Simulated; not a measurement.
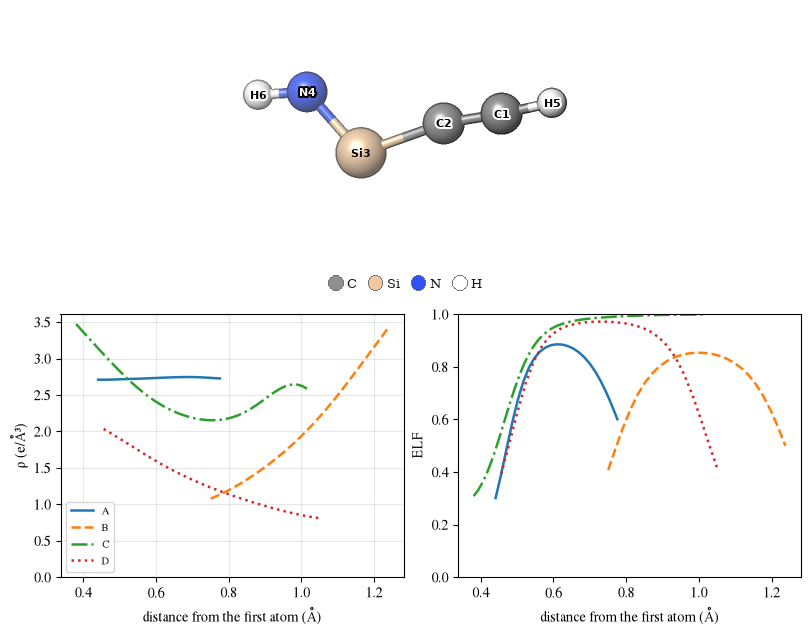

The picture shows: C$_{2}$H$_{2}$NSi (SMILES C#C[Si]=N) (doublet). Electron density and ELF along straight lines between neighbouring atoms. The curves leave out the atomic cores. The structure is drawn too.

Method: UKS B3LYP-D4/6-31G*.

```yaml
atoms:
  - { symbol: C, position_ang: [1.9253, -0.1474, 0.5948] }
  - { symbol: C, position_ang: [0.7288, -0.1949, 0.3767] }
  - { symbol: Si, position_ang: [-1.0728, -0.4742, 0.2735] }
  - { symbol: N, position_ang: [-1.7895, 0.4285, -0.8697] }
  - { symbol: H, position_ang: [2.9793, -0.0735, 0.7520] }
  - { symbol: H, position_ang: [-2.7711, 0.4616, -1.1273] }
```

Q: Which curve belongs to which contact (C–C, C–Si, N–H and Si–N)? The first atom named is at distance zero.

A: Curve A: C–C (1.22 Å): ρ at the midpoint is about 2.7 e/Å³; the ELF peaks at about 0.90 between the atoms; a short, multiple covalent bond. Curve B: Si–N (1.62 Å): ρ is about 1.2 e/Å³ halfway; the ELF peaks at about 0.85 between the atoms; a polar covalent bond. Curve C: N–H (1.02 Å): ρ at the midpoint is about 2.8 e/Å³; the ELF climbs to about 1 towards the hydrogen, as it does in any bond to H (a covalent bond by its length). Curve D: C–Si (1.83 Å): the density is about 0.96 e/Å³ at the midpoint; the ELF peaks at about 1 between the atoms: a shared electron pair.

The B3LYP-D4/6-31G* relaxation behind this (6 atoms in its input) took 51 s of wall time on one thread of Intel Xeon Platinum 8488C (Sapphire Rapids), with a peak memory of 0.18 GiB. Launch command: `dft run input.yaml --threads 1 --pin off --max-ram 2048MiB --backend cpu --events-out ev --progress --plain --runs-dir out`. The host was shared, so the time is rough. The program was a development build.
